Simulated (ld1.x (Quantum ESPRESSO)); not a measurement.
# Pseudopotential generation, with input and output: Zr

- system: zirconium (Zr, Z = 40), core [Ar] 3d10, reference valence 4s2 4p6 4d2 5s2 5p0, valence charge 12.
- method: TM potential, BLYP, scalar-relativistic, made with ld1.x (Quantum ESPRESSO) 7.5

**What the run reported**

| quantity | value |
| --- | --- |
| outcome | ended with an error |
| hardware | 1 CPU thread, shared host |
| wall time | 1.1 s |

**What went wrong**

The generator stopped with the message “run_pseudo: Errors in PS-KS equation”. In words: the pseudo-atom solver did not find the valence states with the expected number of nodes, which is the usual sign of a ghost state.

**Input**
```
 &input
   title='Zr', zed=40., rel=1, dft='BLYP', iswitch=3,
   config='[Kr] 4d2 4f-2 5s2 5p0',
   nld=4, rlderiv=2.75, eminld=-6.0, emaxld=5.0, deld=0.02
 /
 &inputp
   pseudotype=2, tm=.true., lloc=-1, rcloc=2.30,
   nlcc=.true., new_core_ps=.true., rcore=0.65,
   file_pseudopw='Zr.UPF', file_wfcaegen='ae.wfc', file_wfcncgen='nc.wfc', file_beta='beta', file_chi='chi'
 /
4
4S  1  0   2.00   0.00  1.10  1.10  0.0
4P  2  1   6.00   0.00  1.60  1.60  0.0
4D  3  2   2.00   0.00  2.55  2.55  0.0
4F  4  3  -2.00   0.10  2.45  2.45  0.0
 &test
   configts(1)='4s2 4p6 4d2 5s2 5p0'
 /
```

Command:
```bash
ld1.x < Zr.in > Zr.out
```

**The program's output**
```
     Program LD1 v.7.5
     --------------------------- All-electron run ----------------------------

     Zr
     scalar relativistic calculation

     atomic number is 40.00
     dft =BLYP   lsd =0 sic =0 latt =0  beta=0.20 tr2=1.0E-14
     Exchange-correlation= BLYP
                           (   1   3   1   3   0   0   0)
     mesh =1225 r(mesh) = 100.59681 a.u. xmin = -7.00 dx = 0.01250
     1 Ry =  13.60569312 eV, c = 137.03599908

     n l     nl                  e(Ry)          e(Ha)          e(eV)
     1 0     1S 1( 2.00)     -1310.3778      -655.1889    -17828.5985
     2 0     2S 1( 2.00)      -181.5530       -90.7765     -2470.1550
     2 1     2P 1( 6.00)      -161.9210       -80.9605     -2203.0469
     3 0     3S 1( 2.00)       -29.7190       -14.8595      -404.3470
     3 1     3P 1( 6.00)       -23.3258       -11.6629      -317.3643
     4 0     4S 1( 2.00)        -3.9906        -1.9953       -54.2946
     4 1     4P 1( 6.00)        -2.3689        -1.1845       -32.2310
     3 2     3D 1(10.00)       -12.8275        -6.4138      -174.5272
     4 2     4D 1( 2.00)        -0.2518        -0.1259        -3.4254
     5 0     5S 1( 2.00)        -0.3161        -0.1580        -4.3002
     5 1     5P 1( 0.00)        -0.0987        -0.0493        -1.3423

     final scf error:  1.2E-15 reached in  29 iterations

     Etot =   -7198.090096 Ry,   -3599.045048 Ha,  -97935.004918 eV

     Ekin =    7401.587610 Ry,    3700.793805 Ha,  100703.729647 eV
     Encl =  -17330.964616 Ry,   -8665.482308 Ha, -235799.786091 eV
     Eh   =    2960.095531 Ry,    1480.047766 Ha,   40274.151415 eV
     Exc  =    -228.808622 Ry,    -114.404311 Ha,   -3113.099888 eV

     normalization and overlap integrals

     s(1S/1S) =  1.000000  <r> =   0.0371  <r2> =    0.0019  r(max) =   0.0241
     s(2S/2S) =  1.000000  <r> =   0.1626  <r2> =    0.0312  r(max) =   0.1368
     s(2P/2P) =  1.000000  <r> =   0.1417  <r2> =    0.0245  r(max) =   0.1093
     s(3S/3S) =  1.000000  <r> =   0.4586  <r2> =    0.2412  r(max) =   0.4060
     s(3P/3P) =  1.000000  <r> =   0.4623  <r2> =    0.2491  r(max) =   0.4010
     s(4S/4S) =  1.000000  <r> =   1.2118  <r2> =    1.6668  r(max) =   1.0764
     s(4P/4P) =  1.000000  <r> =   1.3690  <r2> =    2.1542  r(max) =   1.1748
     s(3D/3D) =  1.000000  <r> =   0.4527  <r2> =    0.2479  r(max) =   0.3451
     s(4D/4D) =  1.000000  <r> =   2.3053  <r2> =    6.6797  r(max) =   1.6058
     s(5S/5S) =  1.000000  <r> =   3.7286  <r2> =   15.9301  r(max) =   3.1147
     s(5P/5P) =  1.000000  <r> =   5.2946  <r2> =   32.8740  r(max) =   4.2044

     ------------------------ End of All-electron run ------------------------

     --------------------- Generating NC pseudopotential ---------------------

      Generating local potential from pseudized AE potential:
      Matching radius rcloc =   2.3000

      Local pseudo, rcloc= 2.307 Estimated cut-off energy=     4.65 Ry

      Computing core charge for nlcc:

       r > 0.65 : true rho core
      Core charge pseudized with two Bessel functions
      Integrated core pseudo-charge :  22.04

      Wfc   4S  rcut= 1.090  Using Troullier-Martins method

      Wfc   4P  rcut= 1.586  Using Troullier-Martins method

      Wfc   4D  rcut= 2.550  Using Troullier-Martins method

      Wfc   4F  rcut= 2.426  Using Troullier-Martins method

       Warning: n=2, l=0 expected 1 nodes, found 2
       Setting wfc to zero for this iteration
       (This warning will only be printed once per wavefunction)

     ------------------- End of pseudopotential generation -------------------

     --------------------------- All-electron run ----------------------------

     Zr
     scalar relativistic calculation

     atomic number is 40.00
     dft =BLYP   lsd =0 sic =0 latt =0  beta=0.20 tr2=1.0E-14
     Exchange-correlation= BLYP
                           (   1   3   1   3   0   0   0)
     mesh =1225 r(mesh) = 100.59681 a.u. xmin = -7.00 dx = 0.01250
     1 Ry =  13.60569312 eV, c = 137.03599908

     n l     nl                  e(Ry)          e(Ha)          e(eV)
     1 0     1S 1( 2.00)     -1310.3778      -655.1889    -17828.5985
     2 0     2S 1( 2.00)      -181.5530       -90.7765     -2470.1550
     2 1     2P 1( 6.00)      -161.9210       -80.9605     -2203.0469
     3 0     3S 1( 2.00)       -29.7190       -14.8595      -404.3470
     3 1     3P 1( 6.00)       -23.3258       -11.6629      -317.3643
     4 0     4S 1( 2.00)        -3.9906        -1.9953       -54.2946
     4 1     4P 1( 6.00)        -2.3689        -1.1845       -32.2310
     3 2     3D 1(10.00)       -12.8275        -6.4138      -174.5272
     4 2     4D 1( 2.00)        -0.2518        -0.1259        -3.4254
     5 0     5S 1( 2.00)        -0.3161        -0.1580        -4.3002
     5 1     5P 1( 0.00)        -0.0987        -0.0493        -1.3423

     final scf error:  1.2E-15 reached in  29 iterations

     Etot =   -7198.090096 Ry,   -3599.045048 Ha,  -97935.004918 eV

     Ekin =    7401.587610 Ry,    3700.793805 Ha,  100703.729647 eV
     Encl =  -17330.964616 Ry,   -8665.482308 Ha, -235799.786091 eV
     Eh   =    2960.095531 Ry,    1480.047766 Ha,   40274.151415 eV
     Exc  =    -228.808622 Ry,    -114.404311 Ha,   -3113.099888 eV

     normalization and overlap integrals

     s(1S/1S) =  1.000000  <r> =   0.0371  <r2> =    0.0019  r(max) =   0.0241
     s(2S/2S) =  1.000000  <r> =   0.1626  <r2> =    0.0312  r(max) =   0.1368
     s(2P/2P) =  1.000000  <r> =   0.1417  <r2> =    0.0245  r(max) =   0.1093
     s(3S/3S) =  1.000000  <r> =   0.4586  <r2> =    0.2412  r(max) =   0.4060
     s(3P/3P) =  1.000000  <r> =   0.4623  <r2> =    0.2491  r(max) =   0.4010
     s(4S/4S) =  1.000000  <r> =   1.2118  <r2> =    1.6668  r(max) =   1.0764
     s(4P/4P) =  1.000000  <r> =   1.3690  <r2> =    2.1542  r(max) =   1.1748
     s(3D/3D) =  1.000000  <r> =   0.4527  <r2> =    0.2479  r(max) =   0.3451
     s(4D/4D) =  1.000000  <r> =   2.3053  <r2> =    6.6797  r(max) =   1.6058
     s(5S/5S) =  1.000000  <r> =   3.7286  <r2> =   15.9301  r(max) =   3.1147
     s(5P/5P) =  1.000000  <r> =   5.2946  <r2> =   32.8740  r(max) =   4.2044

     ------------------------ End of All-electron run ------------------------

     Computing logarithmic derivative in   2.76597

       Warning: n=1, l=0 expected 0 nodes, found 1
       Setting wfc to zero for this iteration
       (This warning will only be printed once per wavefunction)

       Warning: n=2, l=1 expected 0 nodes, found 1
       Setting wfc to zero for this iteration
       (This warning will only be printed once per wavefunction)

       Warning: n=3, l=2 expected 0 nodes, found 1
       Setting wfc to zero for this iteration
       (This warning will only be printed once per wavefunction)

 %%%%%%%%%%%%%%%%%%%%%%%%%%%%%%%%%%%%%%%%%%%%%%%%%%%%%%%%%%%%%%%%%%%%%%%%%%%%%%
     Error in routine run_pseudo (1):
     Errors in PS-KS equation
 %%%%%%%%%%%%%%%%%%%%%%%%%%%%%%%%%%%%%%%%%%%%%%%%%%%%%%%%%%%%%%%%%%%%%%%%%%%%%%

     stopping ...
```

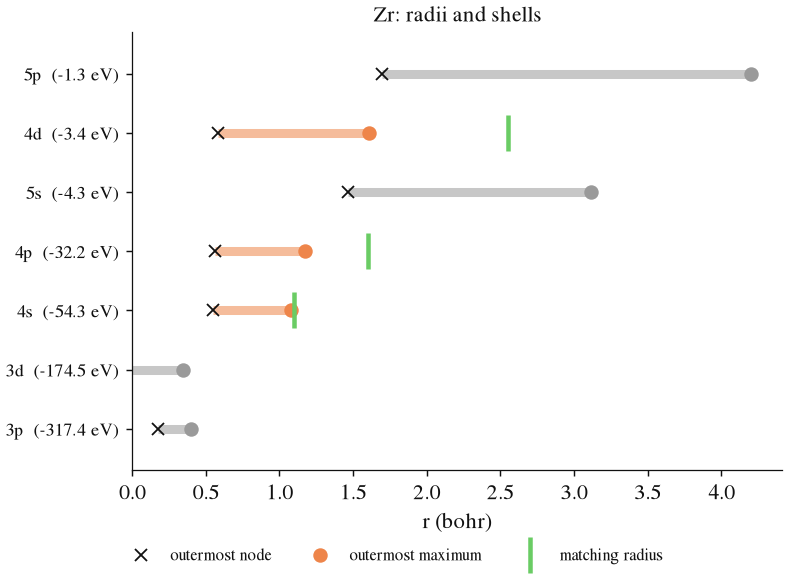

Fig. 1: Outer shells of the all-electron reference atom: each bar runs from the outermost node (or the nucleus) to the outermost maximum of u(r); the tick is the radius chosen for the pseudo-wave. Shells without a tick have no pseudo-wave of their own. Levels, nodes and maxima are from ld1.x, scalar-relativistic.

- Radii against the shells: 4s: 1.10 bohr, outside the maximum; 4p: 1.60 bohr, outside the maximum; 4d: 2.55 bohr, outside the maximum.
